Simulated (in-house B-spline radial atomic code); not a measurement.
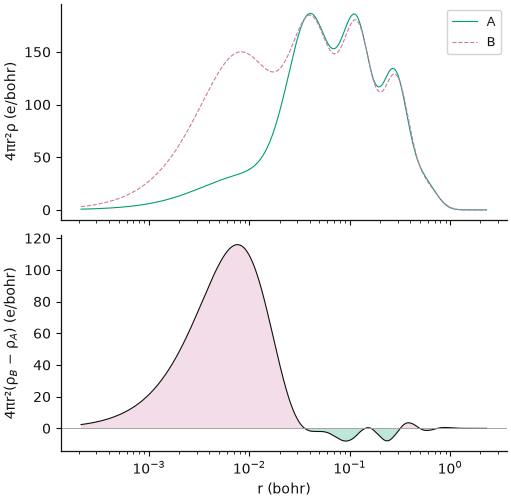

Two charge states of americium were computed: Am²⁸⁺ in [Kr] 4d10 4f14 5s1 5p6; Am²⁹⁺ in 2s2 2p6 3s2 3p6 3d10 4s2 4p6 4d10 4f14 5s2 5p6. Computed with an in-house B-spline radial code: Dirac-Hartree-Fock, average of configuration, Fermi nucleus, basis-set limit.

The plot shows both radial densities and the radial density of run B less that of run A; on the logarithmic r axis, areas aren't charges.

### Which run is A and which is B? Where does the charge move?

A is Am²⁹⁺ in 2s2 2p6 3s2 3p6 3d10 4s2 4p6 4d10 4f14 5s2 5p6; B is Am²⁸⁺ in [Kr] 4d10 4f14 5s1 5p6. B holds 2.4 electrons more than A where the difference is positive (most at r = 0.0076 bohr) and 1.4 electrons fewer where it is negative (most at r = 0.092 bohr), a net change of +1. The energy of B less that of A is −253.9 keV.

Run times: of two timed runs behind this, the shorter took 0.38 s of wall time and the longer 0.4 s, on one thread (processor not recorded).
